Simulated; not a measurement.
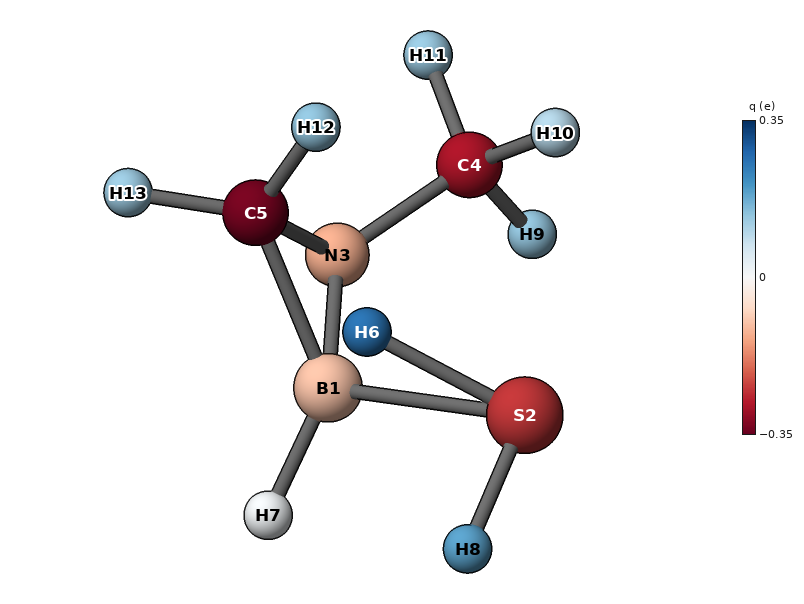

Atoms are coloured by their Mulliken charges. The computed structure is the end point of a PBE0-D4/def2-TZVP saddle-point search. Properties computed with RKS PBE0-D4/def2-TZVP.

List the Mulliken charges.

```tsv
atom	value (e)
B1	−0.10
S2	−0.25
N3	−0.12
C4	−0.28
C5	−0.33
H6	0.26
H7	0.01
H8	0.19
H9	0.13
H10	0.10
H11	0.13
H12	0.14
H13	0.13
```

Mulliken values depend strongly on the basis set and can even reverse the polarity of a bond.

Timing: the PBE0-D4/def2-TZVP vibrational analysis behind this (13 atoms in its input) took 2.5 min on 8 threads of virtual AMD Turin. The host was shared, and the program was a development build.
